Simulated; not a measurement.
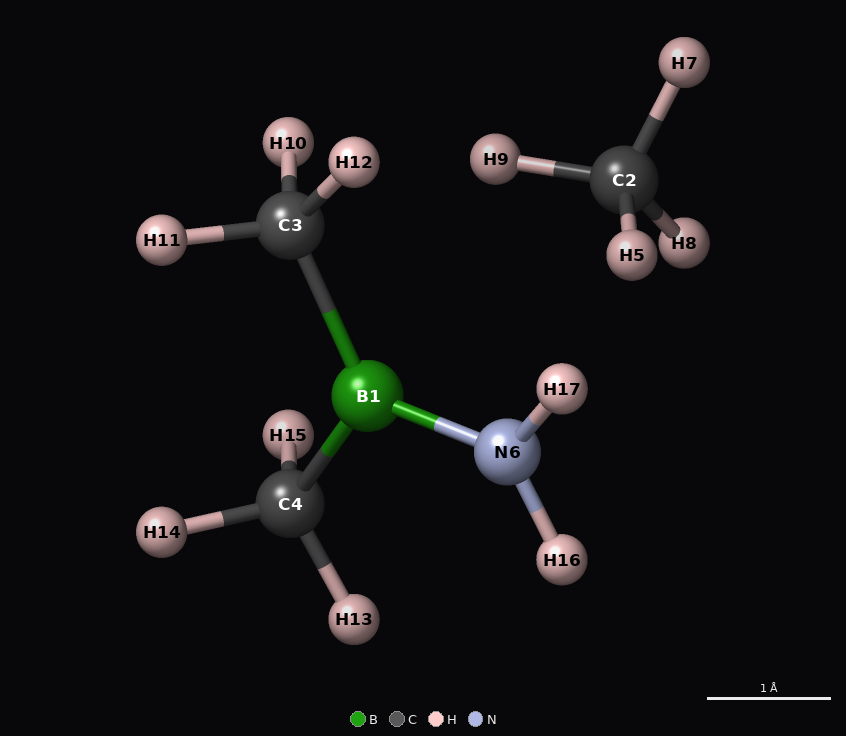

Numbered structure. Computed geometry: PBE0-D4/def2-TZVP optimisation. No frequency run is at hand to confirm it as a minimum.

List the bonds and their lengths.

```json
{"bond": "B1–C3", "length (Å)": "1.577"}
{"bond": "B1–C4", "length (Å)": "1.577"}
{"bond": "B1–N6", "length (Å)": "1.399"}
{"bond": "C2–H5", "length (Å)": "1.090"}
{"bond": "C2–H7", "length (Å)": "1.090"}
{"bond": "C2–H8", "length (Å)": "1.090"}
{"bond": "C2–H9", "length (Å)": "1.090"}
{"bond": "C3–H10", "length (Å)": "1.095"}
{"bond": "C3–H11", "length (Å)": "1.095"}
{"bond": "C3–H12", "length (Å)": "1.093"}
{"bond": "C4–H13", "length (Å)": "1.093"}
{"bond": "C4–H14", "length (Å)": "1.095"}
{"bond": "C4–H15", "length (Å)": "1.095"}
{"bond": "N6–H16", "length (Å)": "1.006"}
{"bond": "N6–H17", "length (Å)": "1.006"}
```

Cost: the PBE0-D4/def2-TZVP run behind this (17 atoms in its input) took 27 s of wall time on 8 threads of Intel Xeon 6975P-C. The host was shared, so the time is rough. The program was a development build.
